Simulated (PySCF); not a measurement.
## Geometry relaxation, with input and output: C$_{2}$H$_{9}$NSi

The run: geometry relaxation of C$_{2}$H$_{9}$NSi, SMILES CN(C)[SiH3]. Method and program: PBE0-D3(BJ)/def2-SVPD geometry optimisation, gas phase (PySCF 2.14.0).

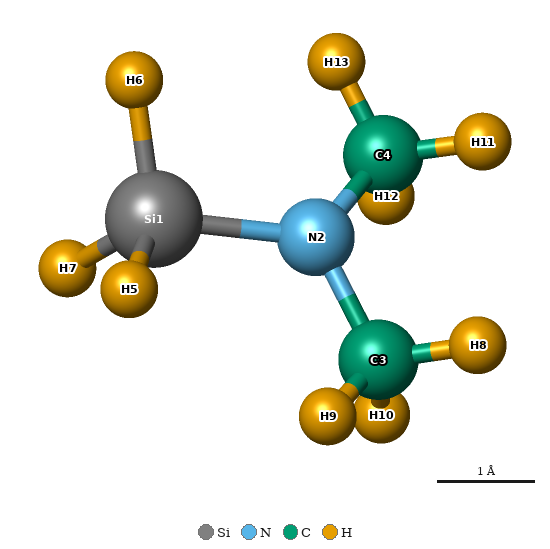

The structure as given in the input (ball-and-stick view, seen at a tilt; atoms are numbered from 1 in the order of the input).

## Input
```
{"job": {"xc": "PBE0", "basis": "def2-SVPD", "d3": "d3bj", "grid": 2, "kind": "geom"}, "charge": 0, "multiplicity": 1}
Si     1.222768    -0.454492     1.010358
N     -0.171849    -0.121026     0.061816
C     -0.954190     1.070390     0.270119
C     -0.308046    -0.633410    -1.277555
H      0.835281    -0.133671     2.383451
H      1.493287    -1.876959     0.803729
H      2.434129     0.313511     0.667474
H     -2.006884     0.867287     0.049997
H     -0.869037     1.391163     1.305061
H     -0.626602     1.894519    -0.376647
H     -1.362700    -0.826748    -1.496205
H      0.068902     0.073592    -2.027737
H      0.244941    -1.564157    -1.373860
```

The first line tells a small driver script what to run in PySCF; the rest is the geometry in Å.

Hardware: 1 CPU thread, shared host.

Command:
```bash
OMP_NUM_THREADS=1 python <driver script> task.json out
```

## Output
```
step   0  E = -425.40488911  max force = 0.012221
step   1  E = -425.40718491  max force = 0.002830
step   2  E = -425.40723154  max force = 0.000865
step   3  E = -425.40723505  max force = 0.000237
optimisation converged
```

## Trajectory as extended XYZ (Å, eV, eV/Å), 4 frames, from step=0 to step=3
```
13
Properties=species:S:1:pos:R:3:forces:R:3 step=0 energy=-11575.85665
Si    1.2228   -0.4545    1.0104   -0.2744  -0.0003  -0.1191
N    -0.1719   -0.1210    0.0618   -0.4627   0.1955  -0.4049
C    -0.9542    1.0704    0.2701    0.2707  -0.2998  -0.0219
C    -0.3080   -0.6334   -1.2776    0.1129   0.1243   0.3725
H     0.8353   -0.1337    2.3834    0.0090   0.0864   0.6284
H     1.4933   -1.8770    0.8037    0.2590  -0.5729   0.0262
H     2.4341    0.3135    0.6675    0.4612   0.2653  -0.1015
H    -2.0069    0.8673    0.0500   -0.3118   0.0146  -0.0143
H    -0.8690    1.3912    1.3051   -0.0649   0.2044   0.3792
H    -0.6266    1.8945   -0.3766    0.0298   0.3080  -0.1643
H    -1.3627   -0.8267   -1.4962   -0.2705  -0.1061  -0.1267
H     0.0689    0.0736   -2.0277    0.0869   0.1586  -0.3021
H     0.2449   -1.5642   -1.3739    0.1549  -0.3781  -0.1514
13
Properties=species:S:1:pos:R:3:forces:R:3 step=1 energy=-11575.91912
Si    1.2095   -0.4727    1.0245    0.1455   0.0298   0.0198
N    -0.1675   -0.0974    0.0357   -0.0074  -0.0499   0.0595
C    -0.9441    1.0938    0.2660   -0.0518   0.0668  -0.0244
C    -0.2942   -0.6296   -1.2969   -0.0237   0.0002  -0.0827
H     0.8734   -0.1648    2.4481   -0.0337   0.0048  -0.0409
H     1.5374   -1.9214    0.8567   -0.0410   0.0250  -0.0225
H     2.4537    0.3067    0.6830   -0.0394  -0.0308   0.0182
H    -2.0129    0.9045    0.0573    0.0302   0.0071   0.0177
H    -0.8623    1.4193    1.3132    0.0041  -0.0194  -0.0226
H    -0.6302    1.9417   -0.3766   -0.0022  -0.0271   0.0255
H    -1.3540   -0.8411   -1.5292    0.0349  -0.0050   0.0076
H     0.0785    0.0678   -2.0748   -0.0043  -0.0246   0.0289
H     0.2628   -1.5723   -1.3978   -0.0111   0.0233   0.0160
13
Properties=species:S:1:pos:R:3:forces:R:3 step=2 energy=-11575.92039
Si    1.2127   -0.4695    1.0223    0.0445   0.0025   0.0090
N    -0.1669   -0.0973    0.0357   -0.0255  -0.0141   0.0155
C    -0.9440    1.0944    0.2674   -0.0090   0.0210  -0.0143
C    -0.2937   -0.6309   -1.2972   -0.0012   0.0063  -0.0236
H     0.8640   -0.1607    2.4408   -0.0094   0.0058  -0.0022
H     1.5288   -1.9184    0.8486   -0.0065  -0.0016  -0.0091
H     2.4577    0.3054    0.6865   -0.0035  -0.0045   0.0039
H    -2.0129    0.9062    0.0632    0.0049  -0.0041   0.0030
H    -0.8580    1.4170    1.3143   -0.0001  -0.0015   0.0024
H    -0.6308    1.9422   -0.3738    0.0011  -0.0033   0.0039
H    -1.3515   -0.8470   -1.5294    0.0036  -0.0013   0.0060
H     0.0785    0.0648   -2.0752    0.0006  -0.0031   0.0041
H     0.2659   -1.5716   -1.3940    0.0005  -0.0021   0.0015
13
Properties=species:S:1:pos:R:3:forces:R:3 step=3 energy=-11575.92049
Si    1.2147   -0.4693    1.0219    0.0011   0.0015   0.0031
N    -0.1668   -0.0968    0.0368   -0.0122  -0.0043   0.0012
C    -0.9447    1.0950    0.2670    0.0057   0.0024   0.0013
C    -0.2933   -0.6307   -1.2964    0.0037   0.0003  -0.0039
H     0.8629   -0.1600    2.4396    0.0006   0.0021   0.0010
H     1.5263   -1.9188    0.8447    0.0006  -0.0001  -0.0020
H     2.4606    0.3036    0.6877    0.0021   0.0004  -0.0001
H    -2.0132    0.9051    0.0632   -0.0010  -0.0012  -0.0007
H    -0.8592    1.4182    1.3138   -0.0002   0.0001   0.0014
H    -0.6319    1.9424   -0.3746    0.0010  -0.0001  -0.0004
H    -1.3509   -0.8478   -1.5275   -0.0017  -0.0005  -0.0001
H     0.0785    0.0649   -2.0745    0.0002   0.0007  -0.0002
H     0.2668   -1.5712   -1.3926    0.0001  -0.0013  -0.0007
```

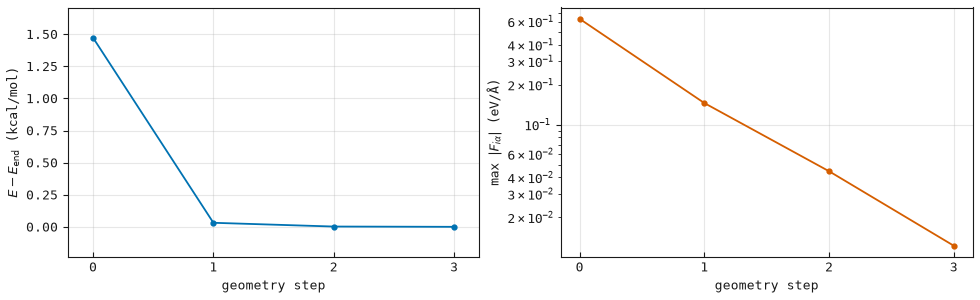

Progress of the relaxation, step by step (steps are counted from 0).

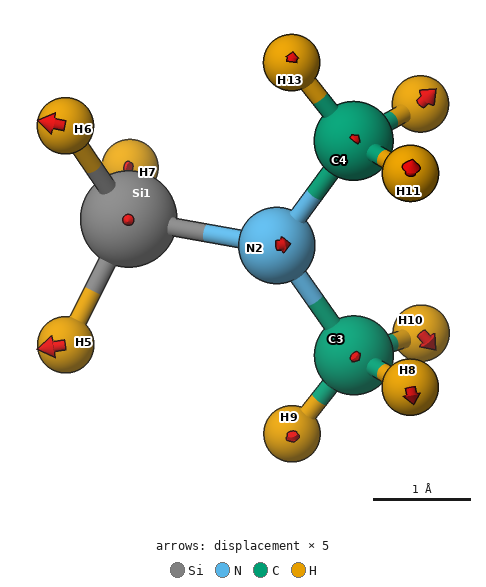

The starting structure with the displacements as red arrows, magnified 5 times (ball-and-stick view, seen at a tilt). The two geometries are laid on each other by the best rigid fit. The energy falls by 1.47 kcal/mol in 3 geometry steps. Largest force component: 0.63 eV/Å at the start, 0.012 eV/Å at the end. The atom that moves furthest after the best rigid fit is H5 (0.063 Å). Largest moves by element: H 0.063 Å, N 0.033 Å, C 0.019 Å, Si 0.017 Å. Among the contacts that change: Si1–H5 1.462 → 1.493 Å, Si1–H7 1.475 → 1.504 Å, Si1–N2 1.719 → 1.737 Å, C3–H10 1.098 → 1.108 Å. Among the angles that change: N2–Si1–H5 105.1° → 107.9°. (Atoms are counted from 1 in the order of the input.)

## Key numbers

| quantity | value |
| --- | --- |
| outcome | converged |
| total energy | −425.407235 hartree |
| dipole moment | 0.88 D |
| point group | Cs |
| wall time | 34 s |
| peak memory | 0.78 GiB |

Hardware: one thread of Intel Xeon Platinum 8488C. The machine was shared with other jobs.
